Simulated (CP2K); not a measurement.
**CH6AsB (SMILES CB[AsH2]) at PM3**

Aim: the vertical ionisation energy of CH6AsB at PM3, from 2 runs. 

Program for the calculation: CP2K 2026.2.

2 further runs of the same task are left out: 1 that didn't finish, 1 set aside as unsound or not needed.

### 1 The structure to begin with

CH6AsB has 9 atoms, charge 0, and is taken as a singlet. SMILES: `CB[AsH2]`. Geometry: a GFN2-xTB relaxation, a rough one for these elements and not checked as a minimum. This is one conformer, not always the lowest.

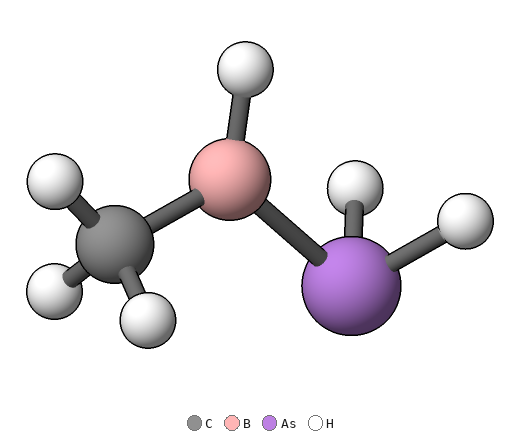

Viewed from a chosen angle; carbon grey, boron pink, arsenic purple, hydrogen white.

### 2 A single-point energy at PM3

File molecule.xyz:

```xyz
9

C     -0.669400     0.978610    -0.753440
B      0.372700    -0.061900    -0.219080
As    -0.027060    -1.111450     1.478610
H     -1.622760     0.482480    -0.953920
H     -0.378410     1.512160    -1.655940
H     -0.894950     1.721140     0.016000
H      1.377420    -0.239500    -0.800340
H      0.478160    -2.398890     0.876330
H      1.364310    -0.882660     2.011790
```

File gas.inp:

```
&GLOBAL
   PROJECT_NAME gas
   RUN_TYPE ENERGY
   PRINT_LEVEL MEDIUM
&END GLOBAL

&FORCE_EVAL
   METHOD QUICKSTEP
   &DFT
      &QS
         METHOD PM3
         EPS_DEFAULT 1.0E-10
         &SE
            &COULOMB
               CUTOFF [angstrom] 50
               RC_RANGE [angstrom] 0
            &END COULOMB
            &EXCHANGE
               CUTOFF [angstrom] 50
               RC_RANGE [angstrom] 0
            &END EXCHANGE
         &END SE
      &END QS
      &POISSON
         PERIODIC NONE
         POISSON_SOLVER ANALYTIC
      &END POISSON
      ! self-consistent field
      &SCF
         SCF_GUESS ATOMIC
         EPS_SCF 1.0E-06
         MAX_SCF 80
         &DIAGONALIZATION
            ALGORITHM STANDARD
         &END DIAGONALIZATION
         &MIXING
            METHOD DIRECT_P_MIXING
            ALPHA 0.4
         &END MIXING
      &END SCF
      ! extra output
      &PRINT
         &MOMENTS
            PERIODIC F
            REFERENCE COM
            MAX_MOMENT 1
         &END MOMENTS
         &MO ON
            ENERGIES T
            OCCUPATION_NUMBERS T
            NDIGITS 6
            &EACH
               QS_SCF 0
            &END EACH
            ADD_LAST NUMERIC
         &END MO
         &HIRSHFELD OFF
         &END HIRSHFELD
      &END PRINT
   &END DFT
   &SUBSYS
      ! vacuum box
      &CELL
         ABC 15 16.1 15.7
         PERIODIC NONE
      &END CELL
      &TOPOLOGY
         COORD_FILE_NAME molecule.xyz
         COORD_FILE_FORMAT XYZ
         &CENTER_COORDINATES
         &END CENTER_COORDINATES
      &END TOPOLOGY
   &END SUBSYS
&END FORCE_EVAL
```

Run with:

```
$ OMP_NUM_THREADS=1 cp2k.psmp -i gas.inp > gas.out 2>&1
```

Log:

```text
CP2K| version string:                                       CP2K version 2026.2
[...]
 GLOBAL| Method name                                                        CP2K
[...]
 GLOBAL| Run type                                                         ENERGY
[...]
                             - Atoms:                                          9
[...]
                             - Spherical basis functions:                     18
[...]
 Number of electrons:                                                         18
[...]
     1 P_Mix/Diag. 0.40E+00    0.0     0.81535587       -10.1369404003 -1.01E+01
[...]
    18 DIIS/Diag.  0.95E-07    0.0     0.00000022       -14.4736869563 -2.38E-12
  *** SCF run converged in    18 steps ***
  Core-core repulsion energy [eV]:                            757.33458925774073
  Core Hamiltonian energy [eV]:                              -561.61175861456809
  Two-electron integral energy [eV]:                        -1179.14376446045867
  Electronic energy [eV]:                                   -1151.18364084479754
  Total energy [eV]:                                         -393.84905158705681
  Atomic reference energy [eV]:                               394.39865243393530
  Heat of formation [kcal/mol]:                                12.67409762206098
[...]
 SE_DIPOLE| Moment [Debye]         -0.18968400      -0.53212542       0.84303658
 SE_DIPOLE| Derivative [a.u.]       0.00000000       0.00000000       0.00000000
 ENERGY| Total FORCE_EVAL ( QS ) energy [hartree]            -14.473686956283299
[...]
```

Run time: 0.99 s. Hardware: 1 thread of Intel Xeon 6975P-C (Granite Rapids), shared host; peak memory 0.19 GiB.

### 3 The doublet cation

molecule.xyz is that of step 2.

File calc.inp:

```
&FORCE_EVAL
 METHOD QS
 &DFT
  CHARGE 1
  MULTIPLICITY 2
  UNRESTRICTED_KOHN_SHAM T
  &QS
   METHOD PM3
   EPS_DEFAULT 1.0E-10
   &SE
    &COULOMB
     CUTOFF [angstrom] 50
     RC_RANGE [angstrom] 0
    &END COULOMB
    &EXCHANGE
     CUTOFF [angstrom] 50
     RC_RANGE [angstrom] 0
    &END EXCHANGE
   &END SE
  &END QS
  &POISSON
   PERIODIC NONE
   POISSON_SOLVER ANALYTIC
  &END POISSON
  &SCF
   SCF_GUESS ATOMIC
   EPS_SCF 1.0E-06
   MAX_SCF 150
   ADDED_MOS 8
   &DIAGONALIZATION
    ALGORITHM STANDARD
   &END DIAGONALIZATION
   &MIXING
    METHOD DIRECT_P_MIXING
    ALPHA 0.4
   &END MIXING
  &END SCF
  &PRINT
   &MOMENTS
    PERIODIC F
    REFERENCE COM
    MAX_MOMENT 1
   &END MOMENTS
   &MO ON
    ENERGIES T
    OCCUPATION_NUMBERS T
    NDIGITS 6
    &EACH
     QS_SCF 0
    &END EACH
    ADD_LAST NUMERIC
   &END MO
   &HIRSHFELD OFF
   &END HIRSHFELD
  &END PRINT
 &END DFT
 &SUBSYS
  &CELL
   ABC [angstrom] 15 16.1 15.7
   PERIODIC NONE
  &END CELL
  &TOPOLOGY
   COORD_FILE_NAME molecule.xyz
   COORD_FILE_FORMAT XYZ
   &CENTER_COORDINATES
   &END CENTER_COORDINATES
  &END TOPOLOGY
 &END SUBSYS
&END FORCE_EVAL
&GLOBAL
 PROJECT_NAME calc
 RUN_TYPE ENERGY
 PRINT_LEVEL MEDIUM
&END GLOBAL
```

Run with:

```
$ OMP_NUM_THREADS=1 cp2k.psmp -i calc.inp > calc.out 2>&1
```

Log:

```text
CP2K| version string:                                       CP2K version 2026.2
[...]
 GLOBAL| Method name                                                        CP2K
[...]
 GLOBAL| Run type                                                         ENERGY
[...]
                             - Atoms:                                          9
[...]
                             - Spherical basis functions:                     18
[...]
 Number of electrons:                                                          9
[...]
     1 P_Mix/Diag. 0.40E+00    0.0     0.41747554        -9.8028922586 -9.80E+00
[...]
    21 DIIS/Diag.  0.25E-06    0.0     0.00000077       -14.1320362070 -7.43E-12
  *** SCF run converged in    21 steps ***
  Core-core repulsion energy [eV]:                            757.33458925774073
  Core Hamiltonian energy [eV]:                              -535.86484815878111
  Two-electron integral energy [eV]:                        -1212.04400600329677
  Electronic energy [eV]:                                   -1141.88685116042961
  Total energy [eV]:                                         -384.55226190268877
  Atomic reference energy [eV]:                               394.39865243393530
  Heat of formation [kcal/mol]:                               227.06317780754108
[...]
 SE_DIPOLE| Moment [Debye]         -0.41071622      -0.56360751       1.06447764
 SE_DIPOLE| Derivative [a.u.]       0.00000000       0.00000000       0.00000000
 ENERGY| Total FORCE_EVAL ( QS ) energy [hartree]            -14.132036206972803
[...]
```

Wall time 0.93 s (1 thread of Intel Xeon 6975P-C (Granite Rapids), shared host); peak memory 0.19 GiB.

### 4 Outcome

At PM3:

```
                                          quantity           value
                      singlet CH6AsB: total energy    -14.47369 Eh
                     singlet CH6AsB: dipole moment          1.01 D
                       singlet CH6AsB: HOMO energy        -9.56 eV
                 singlet CH6AsB: heat of formation   12.7 kcal/mol
                      doublet cation: total energy    -14.13204 Eh
doublet cation: HOMO energy (highest over α and β)       -15.84 eV
 doublet cation: LUMO energy (lowest over α and β)        -9.04 eV
                 doublet cation: heat of formation  227.1 kcal/mol
vertical ionisation energy (to the doublet cation)        9.297 eV
```

**Reading.** Removing an electron at fixed nuclei costs 9.30 eV (214 kcal/mol).
